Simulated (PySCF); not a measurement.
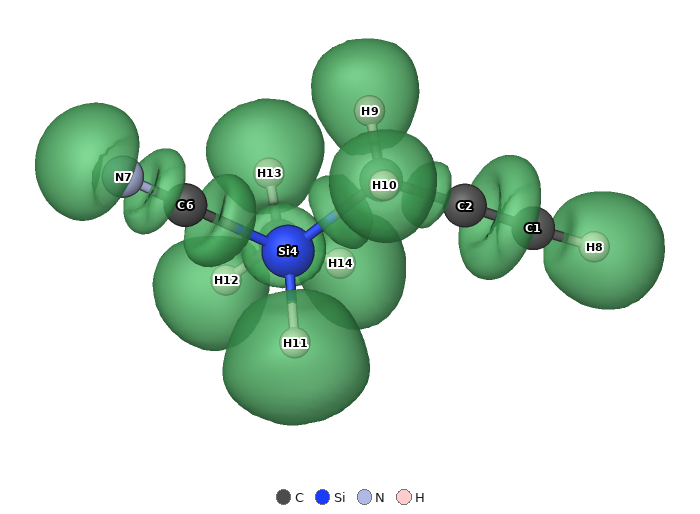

Figure. C$_{5}$H$_{7}$NSi. Isosurface of the electron localisation function at 0.8 (green), seen from one side. Only the valence region is drawn (cores and ρ < 0.01 e/Å³ removed).

Geometry: GFN2-xTB.

All numbers below come from PySCF 2.14.0, PBE0/pcSseg-1, SCF density, gas phase, non-relativistic.

```tsv
atom	x (Å)	y (Å)	z (Å)
C	2.5207	-1.5723	-0.1110
C	1.8788	-0.5858	-0.3293
C	1.0711	0.5850	-0.5682
Si	-0.4861	0.5938	0.5489
C	-1.5751	-0.9213	0.2138
C	-1.4339	2.1284	0.0413
N	-2.0082	3.0689	-0.2722
H	3.1083	-2.4239	0.0589
H	0.7820	0.6037	-1.6229
H	1.6745	1.4767	-0.3820
H	-0.1412	0.7595	1.9655
H	-2.4722	-0.9100	0.8262
H	-1.8878	-0.9673	-0.8268
H	-1.0315	-1.8359	0.4356
```

Describe the localisation domains.

At this value the surface marks out two regions between bonded C–C atoms (shared pairs), one region between bonded C–N atoms (shared pairs), three regions between bonded C–Si atoms (shared pairs), seven regions around hydrogen nuclei and one lobe on N, pointing away from the bonds (lone pairs).

Values along some short contacts:
C–N (1.15 Å): the ELF peaks at about 0.85 between the atoms; a short, multiple covalent bond. C–C (1.20 Å): the ELF peaks at about 0.85 between the atoms: a short, multiple covalent bond.

The PBE0/pcSseg-1 NMR shielding run behind this (14 atoms in its input) took 48 s of wall time on one thread of Arm Neoverse N1, with a peak memory of 0.73 GiB. The host was shared, so the time is rough.
